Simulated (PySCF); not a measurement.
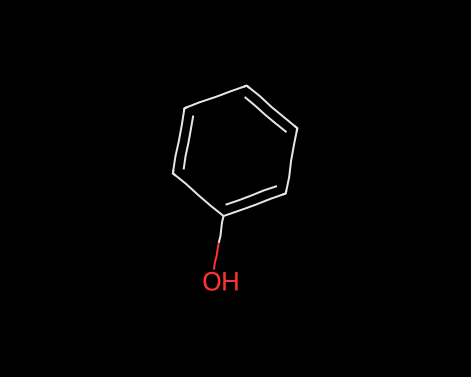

Computed geometry: GFN2-xTB optimisation. No frequency run is at hand to confirm it as a minimum. Properties computed with ωB97X-D/def2-SVPD, gas phase (PySCF 2.14.0). Excitations: vertical, linear response.

> Estimate the mean static polarisability.

71.6 bohr³.

> Estimate the brightest of the 8 lowest singlets.

7.10 eV.

> Give the dipole moment at this level.

1.32 D.

> Estimate the lowest vertical singlet excitation.

5.27 eV.

Cost: the TDDFT wB97X-D/def2-SVPD run behind this (13 atoms in its input) took 29 s of wall time on one thread (processor not recorded).
